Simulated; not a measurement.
Si$_{32}$C$_{32}$F: single-point calculation (part 1 of 2)

System: Si$_{32}$C$_{32}$F (defect cell, 65 atoms in the cell).
Method: DFT, HSE06, PAW, plane waves (unnamed code).

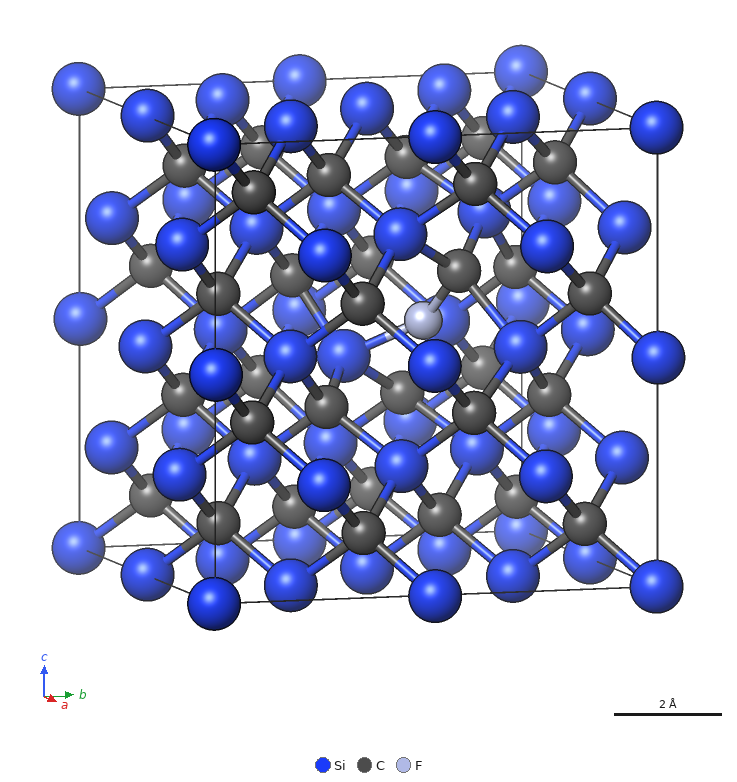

*The structure (ball-and-stick view of the cell of the calculation, seen slightly off an axis).*

Near neighbours in the crystal (not all of them lie inside the picture): Si has 4 C at 1.83 to 1.91 Å; Si has 3 C at 1.83 to 1.86 Å and 1 F at 1.70 Å; C has 4 Si at 1.83 to 1.91 Å; C has 1 F at 1.50 Å and 3 Si at 1.86 to 1.89 Å; F has 1 C at 1.50 Å and 1 Si at 1.70 Å.

Input
```yaml
crystal:
  lattice:
    - [8.713706, 0.000000, 0.000000]
    - [0.000000, 8.713706, 0.000000]
    - [0.000000, 0.000000, 8.713706]
  atoms:
    - { symbol: Si, position: [0.999908, 0.997927, 0.999846] }
    - { symbol: Si, position: [0.002637, 0.001282, 0.498850] }
    - { symbol: Si, position: [0.997683, 0.498277, 0.997652] }
    - { symbol: Si, position: [0.998802, 0.497004, 0.499256] }
    - { symbol: Si, position: [0.499014, 0.000945, 0.002188] }
    - { symbol: Si, position: [0.499805, 0.995755, 0.499695] }
    - { symbol: Si, position: [0.499262, 0.496958, 0.998852] }
    - { symbol: Si, position: [0.456929, 0.457355, 0.456759], spin: 0.167 }
    - { symbol: Si, position: [0.248561, 0.247079, 0.996434] }
    - { symbol: Si, position: [0.245808, 0.243860, 0.496889] }
    - { symbol: Si, position: [0.249416, 0.748082, 0.999150] }
    - { symbol: Si, position: [0.248841, 0.745730, 0.496979] }
    - { symbol: Si, position: [0.749462, 0.248009, 0.000356] }
    - { symbol: Si, position: [0.748497, 0.247092, 0.498893] }
    - { symbol: Si, position: [0.750692, 0.749678, 0.002139] }
    - { symbol: Si, position: [0.765988, 0.762267, 0.502643] }
    - { symbol: Si, position: [0.249071, 0.996132, 0.248999] }
    - { symbol: Si, position: [0.250669, 0.996633, 0.748833] }
    - { symbol: Si, position: [0.239433, 0.494122, 0.239404] }
    - { symbol: Si, position: [0.250361, 0.498417, 0.748670] }
    - { symbol: Si, position: [0.748979, 0.996694, 0.250497] }
    - { symbol: Si, position: [0.752213, 0.001633, 0.752125] }
    - { symbol: Si, position: [0.748602, 0.498277, 0.250401] }
    - { symbol: Si, position: [0.756977, 0.493295, 0.756886] }
    - { symbol: Si, position: [0.996579, 0.247139, 0.248506] }
    - { symbol: Si, position: [0.000404, 0.248035, 0.749337] }
    - { symbol: Si, position: [0.999053, 0.748050, 0.249434] }
    - { symbol: Si, position: [0.002223, 0.749788, 0.750722] }
    - { symbol: Si, position: [0.496946, 0.243455, 0.245393] }
    - { symbol: Si, position: [0.499132, 0.247212, 0.748542] }
    - { symbol: Si, position: [0.497075, 0.745900, 0.248887] }
    - { symbol: Si, position: [0.502249, 0.761484, 0.765340] }
    - { symbol: C, position: [0.124600, 0.123223, 0.124518] }
    - { symbol: C, position: [0.125748, 0.122934, 0.624900] }
    - { symbol: C, position: [0.119691, 0.623409, 0.119730] }
    - { symbol: C, position: [0.124554, 0.622710, 0.624443] }
    - { symbol: C, position: [0.624978, 0.122619, 0.125278] }
    - { symbol: C, position: [0.624838, 0.122295, 0.624809] }
    - { symbol: C, position: [0.624416, 0.622695, 0.124631] }
    - { symbol: C, position: [0.659182, 0.655996, 0.659122], spin: 0.167 }
    - { symbol: C, position: [0.373091, 0.371248, 0.121142] }
    - { symbol: C, position: [0.369807, 0.367565, 0.624823], spin: 0.167 }
    - { symbol: C, position: [0.374979, 0.873196, 0.124378] }
    - { symbol: C, position: [0.376949, 0.869650, 0.625208] }
    - { symbol: C, position: [0.873601, 0.374525, 0.124542] }
    - { symbol: C, position: [0.874131, 0.372157, 0.624331] }
    - { symbol: C, position: [0.875504, 0.873929, 0.126120] }
    - { symbol: C, position: [0.884034, 0.882635, 0.628783] }
    - { symbol: C, position: [0.374443, 0.119955, 0.374386] }
    - { symbol: C, position: [0.374947, 0.122620, 0.873642] }
    - { symbol: C, position: [0.358415, 0.619653, 0.358488], spin: 0.167 }
    - { symbol: C, position: [0.376786, 0.624056, 0.874112] }
    - { symbol: C, position: [0.873834, 0.122664, 0.374802] }
    - { symbol: C, position: [0.876575, 0.125440, 0.876495] }
    - { symbol: C, position: [0.873911, 0.624131, 0.376997] }
    - { symbol: C, position: [0.876074, 0.625980, 0.876047] }
    - { symbol: C, position: [0.121208, 0.371354, 0.373111] }
    - { symbol: C, position: [0.124543, 0.374503, 0.873518] }
    - { symbol: C, position: [0.124461, 0.873155, 0.374855] }
    - { symbol: C, position: [0.126263, 0.873983, 0.875479] }
    - { symbol: C, position: [0.624593, 0.366791, 0.369218], spin: 0.167 }
    - { symbol: C, position: [0.624501, 0.372212, 0.874210] }
    - { symbol: C, position: [0.625533, 0.869937, 0.376933] }
    - { symbol: C, position: [0.628723, 0.882031, 0.883388] }
    - { symbol: F, position: [0.544728, 0.610237, 0.539056], spin: 0.167 }
  symmetry: { detect: false }
kpoints:
  mp_grid: { grid: [1, 1, 1], shift: [0.25, 0.25, 0.25] }
hamiltonian:
  xc: hse06
magnetization:
  spin_polarized: true
scf:
  occupations: { method: fermi_dirac, width: 0.01 }
output:
  forces: true
  eigenvalues: true
  populations: true
  eigenstates: { kpoints: [[0.25, 0.25, 0.25]], e_range: [-6.0, 6.0], localisation: true }
```

Run as:
```bash
dft run in.yaml --threads 8 --pin off --max-ram 13300MiB --runs-dir r --events-out ev --progress --plain
```

Log
```
Pseudopotentials: kind: paw
Functional definition: HSE06
  parameter a = 0.25
  parameter omega = 0.11/bohr
  exchange = pbe_x - a*pbe_x_sr(omega) + a*exact_x_sr(omega)
  correlation = pbe_c
Crystal: 65 atoms, lattice volume = 661.620 Å³
Basis set: ecut = 420 eV, 13037 PW (Γ), exchange–correlation on 120×120×120 points (8 copies of the dense FFT grid, shifted against one another)
Bands: 198, of which v1, the nominal top of the filled ones, is band 132 counted from 1 (131 counted from 0)
Symmetry: 1 space group operations
k-points: 1
Non-local potential: Si, projectors of the file, l = 0: 2, l = 1: 2, l = 2: 2
Non-local potential: C, projectors of the file, l = 0: 2, l = 1: 2, l = 2: 1
Non-local potential: F, projectors of the file, l = 0: 2, l = 1: 2, l = 2: 1
PAW form: soft (Blöchl's): semilocal exchange-correlation on the pseudo side does not see the compensation charge
PAW frozen core: Si, regenerated for the run's functional, and the local potential with it (the file was generated under x = pbe(κ = 0.804, μ = 0.2195149727645171), c = pbe(β = 0.06672455060314922))
PAW frozen core: C, regenerated for the run's functional, and the local potential with it (the file was generated under x = pbe(κ = 0.804, μ = 0.2195149727645171), c = pbe(β = 0.06672455060314922))
PAW frozen core: F, regenerated for the run's functional, and the local potential with it (the file was generated under x = pbe(κ = 0.804, μ = 0.2195149727645171), c = pbe(β = 0.06672455060314922))
PAW one-centre angular grid: Si, 110 points (default); XC on 64 Gauss nodes
PAW one-centre angular grid: C, 110 points (default); XC on 64 Gauss nodes
PAW one-centre angular grid: F, 110 points (default); XC on 64 Gauss nodes
Initial density: superposition of atomic densities (chi_scale 0.1, normalization cell, long waves kept (reshape's long-wave potential 0.93 eV rms))
Starting moments: Σ|m| = 1.002 μB on 6 of 65 sites
Initial wavefunctions: pseudopotential atomic-orbital guess
Functional: x = pbe(κ = 0.804, μ = 0.2195149727645171), c = pbe(β = 0.06672455060314922), warm-up for x = pbe(κ = 0.804, μ = 0.2195149727645171) + 0.25 (exact − pbe) at short range (hse, ω = 0.20786987370883472 Å⁻¹), c = pbe(β = 0.06672455060314922); HSE06 as pw.x's `hse` composes it (authors' and Libxc's form: `xc: wpbeh`)
SCF iter   1: F=—  HF=-29286.161177 eV  |F-HF|=—  |Δ(HF+E_count)|=         —  Δρ=1.13e-1 (↑1.13e-1 ↓1.10e-1)  dr2=5.28e2  dr2_m=6.77e-2  M=0.278 μB ∫|m|=0.365 μB  β_m=0.30  ethr=1.00e-1  ⟨swp⟩=5.0  Hψ=1501  notcnv=0
preconditioner: auto → none  [insulator: Δε(μ)=0.913 eV  Ē_g=12.937 eV  σ=0.010 eV  W_gap=0.59  n_scr=146 (ndim 8)  ℏωp=23.4 eV  f_vac=0.000  D(μ)=70.72/eV (n_scr^D=948)]
SCF iter   2: F=—  HF=-29233.909736 eV  |F-HF|=—  |Δ(HF+E_count)|=    5.23e1  Δρ=6.49e-2 (↑6.14e-2 ↓6.49e-2)  dr2=2.01e2  dr2_m=3.87e-2  M=0.139 μB ∫|m|=0.217 μB  β_m=0.30  ethr=1.00e-1  ⟨swp⟩=5.0  Hψ=1314  notcnv=0
SCF iter   3: F=—  HF=-29196.592264 eV  |F-HF|=—  |Δ(HF+E_count)|=    3.73e1  Δρ=3.10e-2 (↑2.98e-2 ↓3.10e-2)  dr2=2.49e1  dr2_m=2.32e-2  M=0.627 μB ∫|m|=0.642 μB  β_m=0.30  ethr=7.63e-2  ⟨swp⟩=6.0  Hψ=1044  notcnv=0
SCF iter   4: F=—  HF=-29191.265113 eV  |F-HF|=—  |Δ(HF+E_count)|=    5.33e0  Δρ=1.54e-2 (↑1.48e-2 ↓1.54e-2)  dr2=3.99e0  dr2_m=1.52e-2  M=0.921 μB ∫|m|=0.932 μB  β_m=0.30  ethr=9.47e-3  ⟨swp⟩=6.5  Hψ=1058  notcnv=0
SCF iter   5: F=—  HF=-29190.948737 eV  |F-HF|=—  |Δ(HF+E_count)|=   3.16e-1  Δρ=9.54e-3 (↑9.54e-3 ↓9.25e-3)  dr2=1.16e0  dr2_m=1.27e-2  M=0.995 μB ∫|m|=1.011 μB  β_m=0.30  ethr=1.52e-3  ⟨swp⟩=6.0  Hψ=1018  notcnv=0  defer=1
SCF iter   6: F=—  HF=-29190.854019 eV  |F-HF|=—  |Δ(HF+E_count)|=   9.47e-2  Δρ=5.29e-3 (↑5.29e-3 ↓5.28e-3)  dr2=3.63e-1  dr2_m=6.28e-3  M=0.999 μB ∫|m|=1.023 μB  β_m=0.30  ethr=4.42e-4  ⟨swp⟩=8.0  Hψ=991  notcnv=0  defer=4
SCF iter   7: F=—  HF=-29190.867688 eV  |F-HF|=—  |Δ(HF+E_count)|=   1.37e-2  Δρ=1.97e-3 (↑1.70e-3 ↓1.97e-3)  dr2=7.24e-2  dr2_m=4.81e-3  M=1.000 μB ∫|m|=1.034 μB  β_m=0.30  ethr=1.38e-4  ⟨swp⟩=7.0  Hψ=1028  notcnv=0  defer=2
iter 8 solved again at ethr=1.76e-6 eV; its pass at ethr=2.75e-5 eV (dr2=4.64e-3 eV) is discarded
SCF iter   8: F=—  HF=-29190.862332 eV  |F-HF|=—  |Δ(HF+E_count)|=   5.36e-3  Δρ=8.82e-4 (↑7.55e-4 ↓8.82e-4)  dr2=4.70e-3  dr2_m=2.59e-3  M=1.000 μB ∫|m|=1.044 μB  β_m=0.30  ethr=1.76e-6  ⟨swp⟩=4.0  Hψ=1799  notcnv=0
SCF iter   9: F=—  HF=-29190.865604 eV  |F-HF|=—  |Δ(HF+E_count)|=   3.27e-3  Δρ=6.09e-4 (↑6.09e-4 ↓5.29e-4)  dr2=9.50e-4  dr2_m=1.58e-3  M=1.000 μB ∫|m|=1.053 μB  β_m=0.30  ethr=1.76e-6  ⟨swp⟩=4.5  Hψ=914  notcnv=0
Mixer restart at iter 9: flushing history
spin-set hold released at iteration 9 (site moments contracting): the magnetisation degrees of freedom join the quasi-Newton model from the next iteration; the mixer history was flushed
SCF iter  10: F=—  HF=-29190.867685 eV  |F-HF|=—  |Δ(HF+E_count)|=   2.08e-3  Δρ=4.50e-4 (↑4.50e-4 ↓4.10e-4)  dr2=3.27e-4  dr2_m=9.67e-4  M=1.000 μB ∫|m|=1.060 μB  β_m=0.60  ethr=3.61e-7  ⟨swp⟩=3.5  Hψ=734  notcnv=0
SCF iter  11: F=—  HF=-29190.871049 eV  |F-HF|=—  |Δ(HF+E_count)|=   3.36e-3  Δρ=2.15e-4 (↑2.15e-4 ↓1.89e-4)  dr2=1.66e-3  dr2_m=1.12e-4  M=1.000 μB ∫|m|=1.081 μB  β_m=0.47  ethr=1.24e-7  ⟨swp⟩=5.0  Hψ=1297  notcnv=0
SCF iter  12: F=—  HF=-29190.871083 eV  |F-HF|=—  |Δ(HF+E_count)|=   3.41e-5  Δρ=7.71e-5 (↑7.71e-5 ↓6.87e-5)  dr2=1.50e-4  dr2_m=2.40e-5  M=1.000 μB ∫|m|=1.088 μB  β_m=0.43  ethr=1.24e-7  ⟨swp⟩=4.0  Hψ=985  notcnv=0
SCF iter  13: F=—  HF=-29190.871107 eV  |F-HF|=—  |Δ(HF+E_count)|=   2.33e-5  Δρ=3.80e-5 (↑3.65e-5 ↓3.80e-5)  dr2=1.09e-5  dr2_m=6.17e-6  M=1.000 μB ∫|m|=1.091 μB  β_m=0.49  ethr=5.70e-8  ⟨swp⟩=3.0  Hψ=779  notcnv=0
SCF iter  14: F=—  HF=-29190.871122 eV  |F-HF|=—  |Δ(HF+E_count)|=   1.52e-5  Δρ=1.95e-5 (↑1.95e-5 ↓1.65e-5)  dr2=1.26e-5  dr2_m=1.16e-6  M=1.000 μB ∫|m|=1.092 μB  β_m=0.41  ethr=4.13e-9  ⟨swp⟩=4.5  Hψ=897  notcnv=0
SCF iter  15: F=-29190.871121 eV  HF=-29190.871121 eV  |F-HF|=2.69e-7  |Δ(HF+E_count)|=   6.04e-7  Δρ=8.52e-6 (↑8.45e-6 ↓8.52e-6)  dr2=5.37e-7  dr2_m=2.99e-7  M=1.000 μB ∫|m|=1.093 μB  ethr=4.13e-9  ⟨swp⟩=3.0  Hψ=730  notcnv=0
SCF 1 stopped early in 15 iterations: F = -29190.871121 eV  dr2 = 5.37e-7
  greatest PAW one-centre occupation: 0.939 electrons in one spin orbital (limit 2), on the F atom at site 64 (counted from 0), in its partial waves of l = 0
Initial density: handed on by an earlier stage of this run
Starting moments: Σ|m| = 1.002 μB on 6 of 65 sites; this step starts from the density that it was given
Initial wavefunctions: those handed on with the density
Functional: x = pbe(κ = 0.804, μ = 0.2195149727645171) + 0.25 (exact − pbe) at short range (hse, ω = 0.20786987370883472 Å⁻¹), c = pbe(β = 0.06672455060314922); HSE06 as pw.x's `hse` composes it (authors' and Libxc's form: `xc: wpbeh`)
Exchange kernel: α = 0.2500, screened, ω = 0.2079 Å⁻¹, Wigner–Seitz truncation, v(0) = 831.1619 eV·Å³, q-mesh 1×1×1, nearest image of the exchange supercell L = 8.71 Å, pair-density grid 45×45×45, without the augmentation charges, whose exchange is taken in its separable form (sized by the pseudopotential files, 60×60×60 at the most)
Frozen-core exchange: fock
SCF iter   1: F=—  HF=-29211.065229 eV  |F-HF|=—  |Δ(HF+E_count)|=         —  Δρ=2.97e-3 (↑2.97e-3 ↓2.94e-3)  dr2=1.41e-1  dr2_m=2.43e-4  M=1.000 μB ∫|m|=1.118 μB  β_m=0.30  ethr=2.04e-9  ⟨swp⟩=15.0  Hψ=3457  notcnv=0
preconditioner: auto → none  [insulator: Δε(μ)=0.701 eV  Ē_g=13.887 eV  σ=0.010 eV  W_gap=1.00  n_scr=146 (ndim 8)  ℏωp=23.3 eV  f_vac=0.000  D(μ)=0.00/eV (n_scr^D=0)]
SCF iter   2: F=—  HF=-29211.116684 eV  |F-HF|=—  |Δ(HF+E_count)|=   5.15e-2  Δρ=2.21e-3 (↑2.21e-3 ↓2.19e-3)  dr2=6.80e-2  dr2_m=2.59e-4  M=1.000 μB ∫|m|=1.124 μB  β_m=0.52  ethr=2.04e-9  ⟨swp⟩=7.0  Hψ=1994  notcnv=0
SCF iter   3: F=—  HF=-29211.088007 eV  |F-HF|=—  |Δ(HF+E_count)|=   2.87e-2  Δρ=4.99e-4 (↑4.99e-4 ↓4.64e-4)  dr2=5.38e-3  dr2_m=7.97e-5  M=1.000 μB ∫|m|=1.129 μB  β_m=0.54  ethr=2.04e-9  ⟨swp⟩=6.0  Hψ=1910  notcnv=0
SCF iter   4: F=—  HF=-29211.087547 eV  |F-HF|=—  |Δ(HF+E_count)|=   4.60e-4  Δρ=1.68e-4 (↑1.68e-4 ↓1.66e-4)  dr2=2.85e-3  dr2_m=4.75e-6  M=1.000 μB ∫|m|=1.129 μB  β_m=0.48  ethr=2.04e-9  ⟨swp⟩=5.0  Hψ=1831  notcnv=0
SCF iter   5: F=—  HF=-29211.086833 eV  |F-HF|=—  |Δ(HF+E_count)|=   7.14e-4  Δρ=8.47e-5 (↑8.47e-5 ↓7.38e-5)  dr2=2.58e-4  dr2_m=7.74e-6  M=1.000 μB ∫|m|=1.129 μB  β_m=0.47  ethr=2.04e-9  ⟨swp⟩=5.0  Hψ=1634  notcnv=0
SCF iter   6: F=-29211.086777 eV  HF=-29211.086784 eV  |F-HF|=7.33e-6  |Δ(HF+E_count)|=   4.91e-5  Δρ=3.01e-5 (↑2.88e-5 ↓3.01e-5)  dr2=1.55e-5  dr2_m=1.95e-6  M=1.000 μB ∫|m|=1.129 μB  ethr=2.04e-9  ⟨swp⟩=5.0  Hψ=1188  notcnv=0
SCF 2 stopped early in 6 iterations: F = -29211.086777 eV  dr2 = 1.55e-5
  Residual-converged pass: ⟨swp⟩=3.0  Hψ=694  notcnv=0  max |occ|·‖R‖ = 6.0e-6 eV (tolerance 6.7e-6 eV)  dr2=1.55e-5  dr2_m=1.95e-6  dr2_onsite=5.34e-7  max |Δocc| = 3.2e-23
  greatest PAW one-centre occupation: 0.942 electrons in one spin orbital (limit 2), on the F atom at site 64 (counted from 0), in its partial waves of l = 0
hybrid outer 1: dexx = +9.176e-2 eV, tail = 5.58e-5 eV
SCF iter   1: F=—  HF=-29211.086309 eV  |F-HF|=—  |Δ(HF+E_count)|=         —  Δρ=1.69e-5 (↑1.69e-5 ↓1.52e-5)  dr2=2.06e-6  dr2_m=9.92e-7  M=1.000 μB ∫|m|=1.130 μB  β_m=0.30  ethr=1.06e-7  ⟨swp⟩=6.0  Hψ=1008  notcnv=0
preconditioner: auto → none  [insulator: Δε(μ)=0.751 eV  Ē_g=13.892 eV  σ=0.010 eV  W_gap=1.00  n_scr=146 (ndim 8)  ℏωp=23.3 eV  f_vac=0.000  D(μ)=0.00/eV (n_scr^D=0)]
SCF iter   2: F=—  HF=-29211.086311 eV  |F-HF|=—  |Δ(HF+E_count)|=   2.07e-6  Δρ=1.29e-5 (↑1.29e-5 ↓1.14e-5)  dr2=6.45e-7  dr2_m=5.87e-7  M=1.000 μB ∫|m|=1.130 μB  β_m=0.42  ethr=7.29e-10  ⟨swp⟩=5.5  Hψ=890  notcnv=0
SCF iter   3: F=—  HF=-29211.086312 eV  |F-HF|=—  |Δ(HF+E_count)|=   9.46e-7  Δρ=7.28e-6 (↑7.28e-6 ↓6.53e-6)  dr2=1.42e-7  dr2_m=2.19e-7  M=1.000 μB ∫|m|=1.130 μB  β_m=0.55  ethr=2.40e-10  ⟨swp⟩=5.5  Hψ=886  notcnv=0
SCF iter   4: F=—  HF=-29211.086313 eV  |F-HF|=—  |Δ(HF+E_count)|=   5.42e-7  Δρ=3.34e-6 (↑3.34e-6 ↓2.73e-6)  dr2=2.16e-7  dr2_m=4.27e-8  M=1.000 μB ∫|m|=1.130 μB  β_m=0.51  ethr=5.14e-11  ⟨swp⟩=6.0  Hψ=1080  notcnv=0
SCF iter   5: F=—  HF=-29211.086313 eV  |F-HF|=—  |Δ(HF+E_count)|=   5.63e-8  Δρ=1.64e-6 (↑1.64e-6 ↓1.35e-6)  dr2=5.75e-8  dr2_m=6.46e-9  M=1.000 μB ∫|m|=1.130 μB  β_m=0.56  ethr=5.14e-11  ⟨swp⟩=6.0  Hψ=873  notcnv=0
SCF iter   6: F=—  HF=-29211.086313 eV  |F-HF|=—  |Δ(HF+E_count)|=   1.50e-9  Δρ=5.89e-7 (↑5.89e-7 ↓5.42e-7)  dr2=8.13e-9  dr2_m=6.73e-10  M=1.000 μB ∫|m|=1.130 μB  β_m=0.57  ethr=2.11e-11  ⟨swp⟩=6.0  Hψ=892  notcnv=0
SCF iter   7: F=—  HF=-29211.086313 eV  |F-HF|=—  |Δ(HF+E_count)|=  2.36e-10  Δρ=3.20e-7 (↑3.20e-7 ↓3.00e-7)  dr2=2.53e-9  dr2_m=1.34e-10  M=1.000 μB ∫|m|=1.130 μB  β_m=0.52  ethr=3.00e-12  ⟨swp⟩=6.0  Hψ=922  notcnv=0
SCF iter   8: F=-29211.086313 eV  HF=-29211.086313 eV  |F-HF|=1.49e-10  |Δ(HF+E_count)|=  6.66e-10  Δρ=1.46e-7 (↑1.41e-7 ↓1.46e-7)  dr2=2.76e-10  dr2_m=2.98e-11  M=1.000 μB ∫|m|=1.130 μB  ethr=1.56e-12 (applied; sched 1.00e-12)  ⟨swp⟩=2.0  Hψ=659  notcnv=0
SCF 3 converged in 8 iterations: F = -29211.086313 eV  dr2 = 2.76e-10
  Residual-converged pass: ⟨swp⟩=3.0  Hψ=768  notcnv=0  max |occ|·‖R‖ = 2.3e-7 eV (tolerance 2.7e-7 eV)  dr2=2.61e-10  dr2_m=3.15e-11  dr2_onsite=1.31e-11  max |Δocc| = 1.1e-25
```

The HSE06 single point behind this (65 atoms in its input) took 1.7 min on 8 threads of Intel Xeon 6975P-C. The host was shared, and the unnamed code was a development build.
